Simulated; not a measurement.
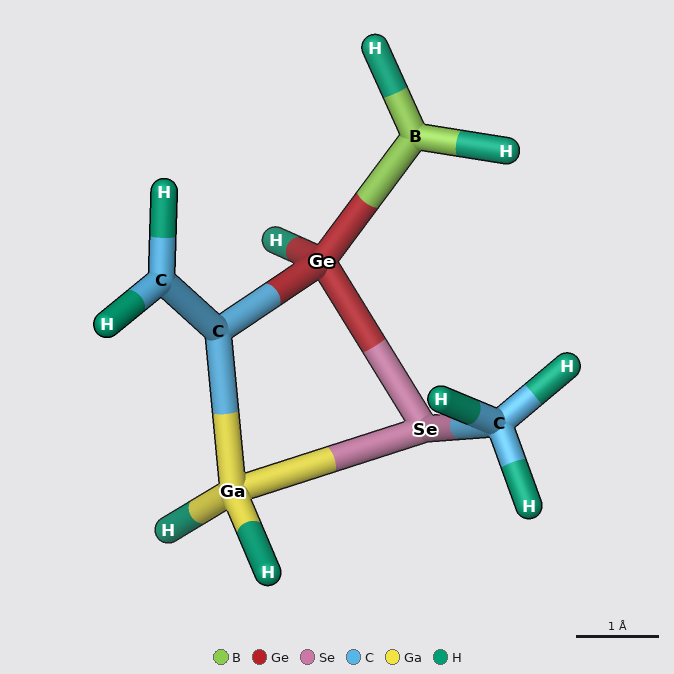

The picture shows the input geometry.

Input file:

```yaml
crystal:
  periodic: [false, false, false]
  atoms:
    - {symbol: B, position_ang: [-2.504032, 0.737392, 0.343838]}
    - {symbol: Ge, position_ang: [-0.532401, 0.996636, 0.841565]}
    - {symbol: Se, position_ang: [0.459319, -0.992398, 1.813728]}
    - {symbol: C, position_ang: [-0.291590, -2.246403, 0.514982]}
    - {symbol: C, position_ang: [0.760739, 1.031320, -0.615799]}
    - {symbol: C, position_ang: [0.538384, 1.558139, -1.816414]}
    - {symbol: Ga, position_ang: [2.299025, -0.040797, 0.118294]}
    - {symbol: H, position_ang: [-3.032636, -0.330584, 0.403075]}
    - {symbol: H, position_ang: [-3.125111, 1.663130, -0.084820]}
    - {symbol: H, position_ang: [-0.266923, 2.070154, 1.913992]}
    - {symbol: H, position_ang: [0.300505, -3.157273, 0.576571]}
    - {symbol: H, position_ang: [-0.213606, -1.830822, -0.488748]}
    - {symbol: H, position_ang: [-1.328390, -2.452094, 0.770252]}
    - {symbol: H, position_ang: [-0.377400, 2.079206, -2.093770]}
    - {symbol: H, position_ang: [1.288717, 1.506214, -2.605115]}
    - {symbol: H, position_ang: [2.751575, -1.327892, -0.668798]}
    - {symbol: H, position_ang: [3.273813, 0.736073, 1.077136]}
basis:
  gaussian: {orbitals: "6-31G*"}
hamiltonian: {xc: {name: PBE}}
md: {timestep: 0.5 fs, n_steps: 20, ensemble: nvt_nose_hoover, temperature: 300, initial_velocities: maxwell_boltzmann, seed: 34}
```

Command:

```sh
dft run in.yaml --threads 4 --pin off --events-out ev --progress --plain --max-ram 66560MiB --backend cuda --devices 0, --max-vram 37GiB
```

What the program printed (its end):

```
mean field -178139.65955618 eV, -6546.5117412915 hartree, gradient 1.5e-5 eV, S^2 0.000000; 1 other end points of the search recorded, 0 dependent functions left out
the calculation of the forces begins
reference -178139.65961201 eV, -6546.5117433431 hartree; 65, 65 occupied and 120, 120 virtual orbitals, 2205 factors
md step    20: t =    10.00 fs  T =   177.2 K  F+E_penalty+E_count = -178139.65955618 eV  E_kin = 0.343547 eV  conserved = -178139.31679657 eV  (35 SCF iters)
Total energy: -178139.65961201 eV, -6546.5117433431 hartree
Atom 0 at    -2.542317     0.712104     0.400395 Å, force     0.866177    -0.773034    -0.271452 eV/Å
Atom 1 at    -0.533827     0.993170     0.823765 Å, force    -0.121822    -0.097865     0.097205 eV/Å
Atom 2 at     0.452118    -0.981183     1.824670 Å, force    -0.002978    -0.509617     0.119419 eV/Å
Atom 3 at    -0.330687    -2.263743     0.481959 Å, force     0.328729     1.005309     0.122439 eV/Å
Atom 4 at     0.832510     0.948989    -0.628560 Å, force    -1.671408     1.597135    -0.778004 eV/Å
Atom 5 at     0.501917     1.592386    -1.779076 Å, force     0.384847    -0.072409     0.389878 eV/Å
Atom 6 at     2.319925    -0.035820     0.114865 Å, force     0.767491    -1.298120     0.296590 eV/Å
Atom 7 at    -2.944142    -0.430412     0.254788 Å, force    -0.156660     0.486398     0.145348 eV/Å
Atom 8 at    -3.143506     1.686793     0.128602 Å, force    -0.646731     0.358866    -0.078394 eV/Å
Atom 9 at    -0.309504     2.096019     1.902201 Å, force     0.141669     0.071991    -0.001207 eV/Å
Atom 10 at     0.253042    -3.162301     0.594590 Å, force     0.168976    -0.736709     0.105177 eV/Å
Atom 11 at    -0.188606    -1.868443    -0.530513 Å, force     0.028459     0.118946    -0.097550 eV/Å
Atom 12 at    -1.385800    -2.380160     0.705210 Å, force    -0.369651    -0.272794     0.124502 eV/Å
Atom 13 at    -0.420677     2.175937    -1.945842 Å, force     0.064616    -0.253342     0.070888 eV/Å
Atom 14 at     1.207349     1.643427    -2.613323 Å, force     0.159741    -0.058341    -0.237281 eV/Å
Atom 15 at     2.584760    -1.459610    -0.677472 Å, force     0.192383     0.625512     0.336899 eV/Å
Atom 16 at     3.294682     0.732486     1.138123 Å, force    -0.133837    -0.191925    -0.344457 eV/Å
Dipole moment:    -0.663762     0.008481    -0.139131 e Å
```

The run converged.

Cost: the calculation behind this (17 atoms in its input) needed 58 s on one NVIDIA H100 GPU, with 4 threads of AMD EPYC 7R13. The host and GPU were shared with other jobs. The program was a development build.
